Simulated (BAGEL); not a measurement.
**N2 (SMILES N#N): HF/STO-3G (density fitting with qzvpp-jkfit)**

Aim: the energy change on altering one bond length of N2 at HF/STO-3G (density fitting with qzvpp-jkfit), from 2 runs. 

The results are computed with BAGEL 1.2.2.

7 further runs of the same task are left out: 7 set aside as unsound or not needed.

## 1. Starting point

N2: 2 atoms, total charge 0, spin state singlet. SMILES: `N#N`. The coordinates come from a PBE0-D4/def2-TZVP relaxation.

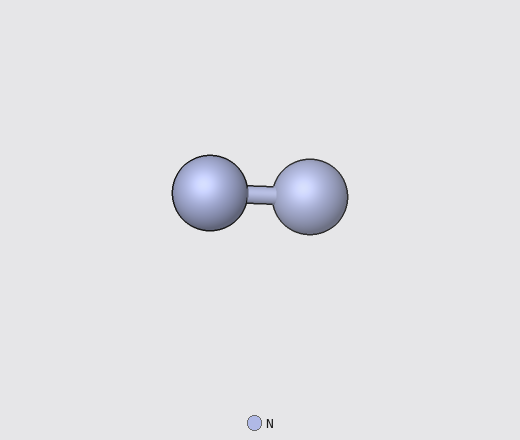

The structure, seen from a chosen angle (nitrogen light blue).

## 2. The energy at HF/STO-3G (density fitting with qzvpp-jkfit)

input.json reads:

```json
{ "bagel": [

{
  "title": "molecule",
  "basis": "sto-3g",
  "df_basis": "qzvpp-jkfit",
  "angstrom": true,
  "geometry": [
    { "atom": "N", "xyz": [       0.465500,      -0.150300,       0.239800 ] },
    { "atom": "N", "xyz": [      -0.465500,       0.150300,      -0.239800 ] }
  ]
},

{
  "title": "hf"
},

{
  "title": "print",
  "file": "orbitals.molden",
  "orbitals": true
}

]}
```

Started as:

```sh
$ BAGEL_NUM_THREADS=1 BAGEL input.json > input.out
```

Standard output:

```text
* using 1 threads per process

  ===============================================================
  ===============================================================

  *** Geometry ***

  { "atom" : "N", "xyz" : [      0.879668,     -0.284026,      0.453156 ] },
  { "atom" : "N", "xyz" : [     -0.879668,      0.284026,     -0.453156 ] },

  Number of auxiliary basis functions:      154

  Since a DF basis is specified, we compute 2- and 3-index integrals:
    o Being stored without compression. Storage requirement is 0.000 GB

  Number of basis functions:       10
  Number of electrons      :       14

    * METHOD: MOLECULE                             0.01

  *** RHF ***

  === Nuclear Repulsion ===
    23.7983417694

      * DIIS with orbital gradients will be used.

  === RHF iteration (sto-3g) ===
      0       -107.49350783          0.00328662           0.00
      1       -107.49361498          0.00019476           0.00
      2       -107.49361672          0.00002223           0.00
      3       -107.49361678          0.00000000           0.00
    * SCF iteration converged.

    * Permanent dipole moment:
           (   -0.000000,     0.000000,    -0.000000) a.u.

    * METHOD: HF                                   0.01

    * METHOD: PRINT                                0.00

  ===============================================================
```

It took 0.18 s on 1 thread of AMD EPYC 9R45 (Zen 5), shared host.

## 3. The distorted shape

input.json reads:

```json
{ "bagel" : [

{
  "title" : "molecule",
  "basis" : "sto-3g",
  "df_basis" : "qzvpp-jkfit",
  "angstrom" : true,
  "geometry" : [
    { "atom" : "N", "xyz" : [    1.210296,   -0.390779,    0.623478 ] },
    { "atom" : "N", "xyz" : [   -0.465500,    0.150300,   -0.239800 ] }
  ]
},
{
  "title" : "hf"
},
{
  "title" : "print",
  "file" : "orbitals.molden",
  "orbitals" : true
}

]}
```

Started as:

```sh
$ BAGEL_NUM_THREADS=1 BAGEL input.json > input.out
```

Standard output:

```text
* using 1 threads per process

  ===============================================================
  ===============================================================

  *** Geometry ***

  { "atom" : "N", "xyz" : [      2.287128,     -0.738465,      1.178203 ] },
  { "atom" : "N", "xyz" : [     -0.879668,      0.284026,     -0.453156 ] },

  Number of auxiliary basis functions:      154

  Since a DF basis is specified, we compute 2- and 3-index integrals:
    o Being stored without compression. Storage requirement is 0.000 GB

  Number of basis functions:       10
  Number of electrons      :       14

    * METHOD: MOLECULE                             0.01

  *** RHF ***

  === Nuclear Repulsion ===
    13.2213318193

      * DIIS with orbital gradients will be used.

  === RHF iteration (sto-3g) ===
      0       -106.89677870          0.00511796           0.00
      1       -106.89794341          0.00127269           0.00
      2       -106.89802035          0.00000250           0.00
      3       -106.89802035          0.00000006           0.00
      4       -106.89802035          0.00000000           0.00
    * SCF iteration converged.

    * Permanent dipole moment:
           (    0.000000,    -0.000000,     0.000000) a.u.

    * METHOD: HF                                   0.01

    * METHOD: PRINT                                0.00

  ===============================================================
```

It took 0.18 s on 1 thread of AMD EPYC 9R45 (Zen 5), shared host.

## 4. What came out

At HF/STO-3G (density fitting with qzvpp-jkfit):

| quantity | value |
| --- | --- |
| first shape: total energy | -107.49362 Eh |
| first shape: dipole moment | 0.00 D |
| first shape: HOMO energy | -14.74 eV |
| first shape: LUMO energy | 7.75 eV |
| first shape: HOMO–LUMO gap | 22.49 eV |
| distorted shape: total energy | -106.89802 Eh |
| distorted shape: dipole moment | 0.00 D |
| distorted shape: HOMO energy | -6.66 eV |
| distorted shape: LUMO energy | 2.16 eV |
| distorted shape: HOMO–LUMO gap | 8.82 eV |
| energy change with the N1–N2 bond stretched from 1.090 to 1.961 Å | 16.207 eV |

In words: With the N1–N2 bond stretched from 1.090 to 1.961 Å the energy rises by 16.21 eV (374 kcal/mol). The first shape isn't relaxed at this level, so the change isn't measured from a minimum. A restricted reference can't describe the breaking bond well at this length. The minimal basis adds a large error of its own.
